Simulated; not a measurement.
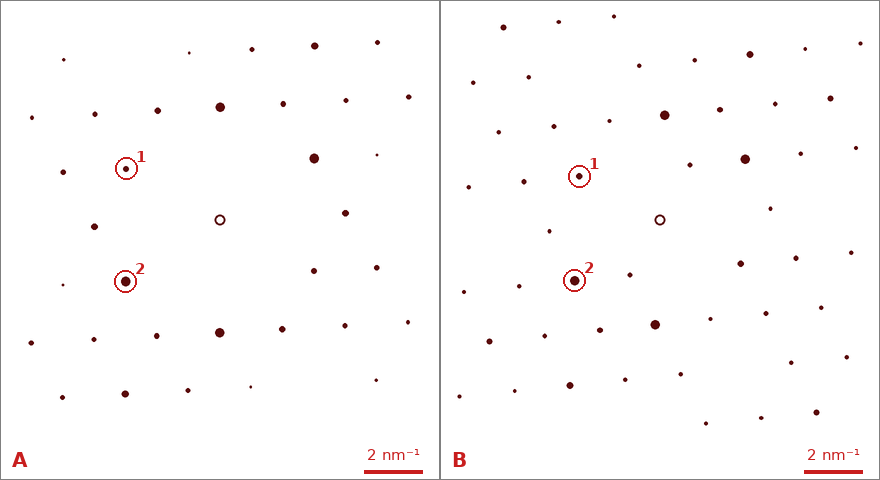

Kinematic electron diffraction patterns (300 kV, B = 0.5 Å², same scale) along [010] of the run's own cell, for the start and the end of one relaxation of Cd3F2 with DFT PBE, scalar-relativistic, plane waves, PAW. k mesh 6×6×6. The start is a generated model structure, and the relaxation ends in the nearest stationary point of its symmetry, not necessarily the ground state. Spot 1 is -1 0 1 and spot 2 is 1 0 2 in both.

Start structure:

```yaml
crystal:
  lattice:
    - [3.10610, 1.79331, 5.65356]
    - [-3.10610, 1.79331, 5.65356]
    - [0.00000, -3.58661, 5.65356]
  atoms:
    - { symbol: Cd, position: [0.05625, 0.44375, 0.75000] }
    - { symbol: Cd, position: [0.75000, 0.05625, 0.44375] }
    - { symbol: Cd, position: [0.44375, 0.75000, 0.05625] }
    - { symbol: Cd, position: [0.94375, 0.55625, 0.25000] }
    - { symbol: Cd, position: [0.25000, 0.94375, 0.55625] }
    - { symbol: Cd, position: [0.55625, 0.25000, 0.94375] }
    - { symbol: F, position: [0.85218, 0.85218, 0.85218] }
    - { symbol: F, position: [0.64782, 0.64782, 0.64782] }
    - { symbol: F, position: [0.14782, 0.14782, 0.14782] }
    - { symbol: F, position: [0.35218, 0.35218, 0.35218] }
```

**Which pattern belongs to the start structure, and which to the relaxed one?**

B is the start: its cell gives d(1) = 3.106 Å, d(2) = 2.722 Å and an angle of 64.0°. A is the relaxed structure, with d(1) = 2.666 Å (-14.2 %), d(2) = 2.531 Å (-7.0 %) and 61.7°.

**Name reflections whose intensity changes strongly on relaxation.**

1 0 1 fades out of sight; 0 0 2 goes from 2.1 to 22 % of the strongest spot.

**Summarise the relaxation behind the change.**

The volume changed by +5.3 % to 19.90 Å³ an atom; with the mean shift removed, the atoms moved by up to 1.13 Å relative to the cell; the space group stayed R-3c (No. 167); the free energy fell by 350 meV an atom. Relaxed cell: a = 8.650 Å, b = 8.650 Å, c = 8.650 Å, α = 35.89°, β = 35.89°, γ = 35.89°.

Time and hardware: the PBE cell relaxation behind this (10 atoms in its input) took 33 min (wall time) on one thread of Arm Neoverse N1, with a peak memory of 0.81 GiB. The command was `dft run input.yaml --threads 1 --pin off --max-ram 2560MiB --backend cpu --events-out ev --progress --plain --runs-dir out`. The host was shared, and the program was a development build.
